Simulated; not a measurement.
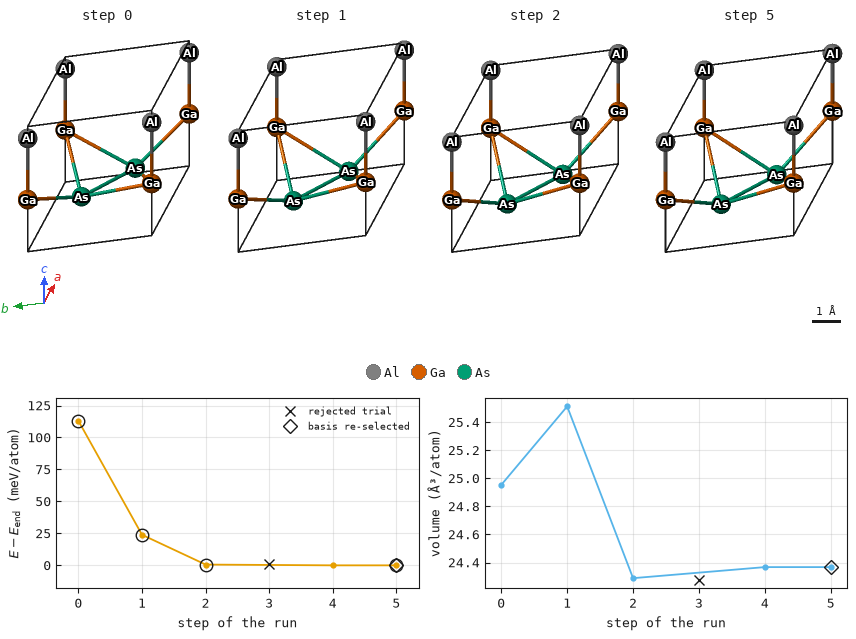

Frames of a relaxation of crystalline AlGaAs₂ (a generated structure, set up in P6mm) (coarse preliminary run), marked on the history of the run. Style: ball-and-stick. Shown: the cell of the calculation, from a free direction.

These are results of DFT PBE, scalar-relativistic, plane waves, PAW, not measurements.

The input:
```yaml
crystal:
  lattice:
    - [4.57785898, 0.0, 0.0]
    - [-2.28892949, 3.96454217, 0.0]
    - [0.0, 0.0, 5.49966028]
  atoms:
    - { symbol: Al, position: [0.0, 0.0, 0.90546378] }
    - { symbol: Ga, position: [0.0, 0.0, 0.41634059] }
    - { symbol: As, position: [0.33333333, 0.66666667, 0.21120792] }
    - { symbol: As, position: [0.66666667, 0.33333333, 0.21120792] }
basis:
  ecutwfc: 420
kpoints:
  mp_grid: { grid: [6, 6, 4] }
hamiltonian:
  xc: pbe
scf:
  occupations: { method: gaussian, width: 0.1 }
  lower_state_search: "off"
output:
  forces: true
  stress: true
  eigenvalues: true
relax:
  adjacent_minimum: "off"
  f_tol: 0.04
  max_steps: 70
  cell: { stress_tol: 0.4 }
```

Run as
```bash
dft run input.yaml --threads 1 --pin off --max-ram 2560MiB --backend cpu --events-out ev --progress --plain --runs-dir out
```

Question: Describe the path.

Answer: The atom that moves furthest relative to the cell is Al1 (0.28 Å along +c). By element the largest moves are Al 0.28 Å, As 0.25 Å, Ga 0.22 Å. The volume changes by −2.3 %, with a = b 4.578 → 4.730 Å (+3.3 %), c 5.500 → 5.030 Å (−8.5 %). Some distances before and after: Al1–Ga2 2.810 → 2.504 Å, Ga2–As3 2.874 → 3.116 Å, Al1–As3 3.133 → 2.910 Å, Al1–Ga2 (another image) 2.690 → 2.527 Å. The space group stays P6mm (No. 183). Over 3 accepted moves (5 points after the start) the energy falls by 113 meV per atom. Largest force component: 0.62 eV/Å at the start, 0.035 eV/Å at the end. The pressure goes from 1.42 to 0.03 GPa. The line search rejected the trial step at point 3 of the run. The SCF was repeated once at an unchanged geometry on a basis and grid sized afresh for the cell, which shifted the energy by less than 0.05 meV per atom at most. Cost: 18 s on 1 thread of Intel(R) Xeon(R) Platinum 8559C (Emerald Rapids), on a shared host, peak memory 0.43 GiB. From step 0 to 1: Al1 moves most (0.19 Å), volume +2.2 %, energy −89.1 meV per atom. From step 1 to 2: Al1 moves most (0.09 Å), volume −4.8 %, energy −23.3 meV per atom. From step 2 to 5: Ga2 moves most (0.02 Å), volume +0.3 %, energy −0.6 meV per atom.

```tsv
step	E − E(0), meV/atom	largest force component, eV/Å	pressure, GPa	volume, Å³/atom	note
0	0.00	0.6242	1.42	24.953	
1	-89.09	0.2619	-1.12	25.513	
2	-112.38	0.0857	0.28	24.288	
3	-111.97	0.3121	0.14	24.277	rejected
4	-112.98	0.0348	0.03	24.367	
5	-112.99	0.0349	0.03	24.367	same geometry, new basis
```
